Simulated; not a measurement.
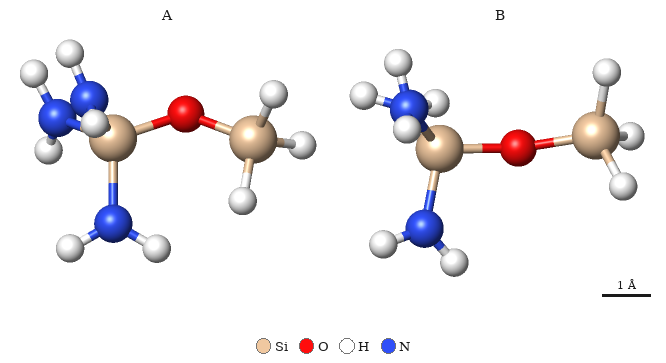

Two geometries of Si₂N₃H₉O, drawn at one scale. One is the start of a relaxation, the other its converged end. A ball-and-stick model, seen at a tilt.

These are results of RKS PBE0/6-31G, not measurements. Settings: no spin polarisation; force threshold 0.02 eV/Å; at most 40 steps.

Q: Which geometry has the lower energy?

A: Structure B is the relaxed one. The run prepares the start of a later molecular dynamics calculation, from a guessed geometry. The atom that moves furthest after the best rigid fit is an H atom (1.52 Å). Largest moves by element: H 1.52 Å, O 0.77 Å, N 0.52 Å, Si 0.30 Å. Among the contacts that change: Si–Si 2.980 → 3.316 Å, N–Si 1.819 → 1.741 Å, H–N 1.060 → 1.007 Å, H–Si 1.460 → 1.507 Å. Bond angles that change, for instance: Si–O–Si 125.0° → 158.0°, N–Si–N 109.5° → 123.0°, O–Si–N 109.5° → 120.6°. Among other motions, groups turn about N–Si by about 75°, O–Si by about 65°, O–Si by about 55°. After 14 accepted moves (18 points after the start) the energy has fallen by 1.128 eV. The largest force component goes from 3 to 0.0052 eV/Å. The line search rejected the trial steps at points 8, 11, 14, 17 of the run, counted from 0.

Limits of the set-up: the basis has no polarisation functions, which atoms past neon need.

The PBE0/6-31G relaxation behind this (15 atoms in its input) took 2.2 min of wall time on one thread of Arm Neoverse V1, with a peak memory of 0.2 GiB. The command was `dft run input.yaml --threads 1 --pin off --max-ram 2048MiB --backend cpu --events-out ev --progress --plain --runs-dir out`. The host was shared, so the time is rough. The program was a development build.
